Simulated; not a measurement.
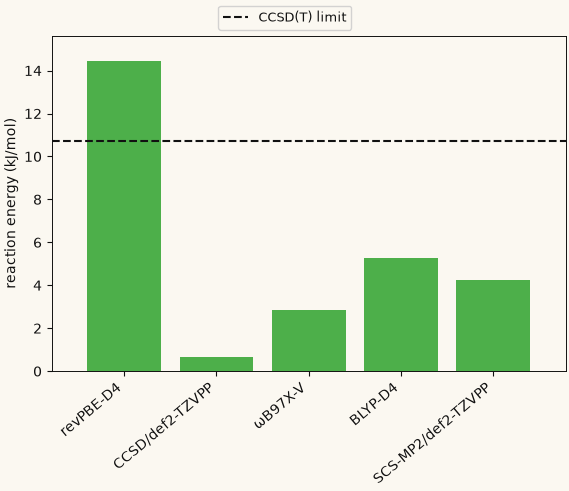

Electronic reaction energy of SiH₄TeSe ([SeH][SiH2][TeH]) + NH₃ (N) → SiNH₅Se (N[SiH2][SeH]) + H₂Te ([TeH2]) (SMILES in brackets) at several levels (functionals in def2-TZVPP unless a basis is named), isolated molecules at PBE0-D4 triple-zeta geometries, minima by their frequencies, no zero-point or thermal terms. The line is frozen-core CCSD(T) at the basis limit (MP2 extrapolated from triple and quadruple zeta, plus CCSD(T) less MP2 in a smaller set). The distance of CCSD/def2-TZVPP and SCS-MP2/def2-TZVPP to the limit includes basis error. Core potentials past Kr. The limit lies 7.3 kJ/mol from CCSD(T)/def2-TZVPP, so the line itself is uncertain by a part of that.

What do zero-point energy and temperature add?

Zero-point change −8.9 kJ/mol; at 298.15 K and 1 bar the CCSD(T) limit plus thermal terms gives an enthalpy of reaction of 0.5 and a free energy of 0.1 kJ/mol (harmonic PBE0-D4 modes, ideal gas).

Give the values.

| level | kJ/mol | less CCSD(T) limit |
| --- | --- | --- |
| revPBE-D4 | 14.5 | 3.7 |
| CCSD/def2-TZVPP | 0.7 | −10.1 |
| ωB97X-V | 2.9 | −7.9 |
| BLYP-D4 | 5.3 | −5.5 |
| SCS-MP2/def2-TZVPP | 4.2 | −6.5 |
| CCSD(T) limit | 10.7 | 0.0 |

Note: no scalar relativity up to krypton; outer-core shells are correlated without core-valence functions, which makes the correlated values less sure; spin-orbit coupling is left out, and with Te it can shift these values.
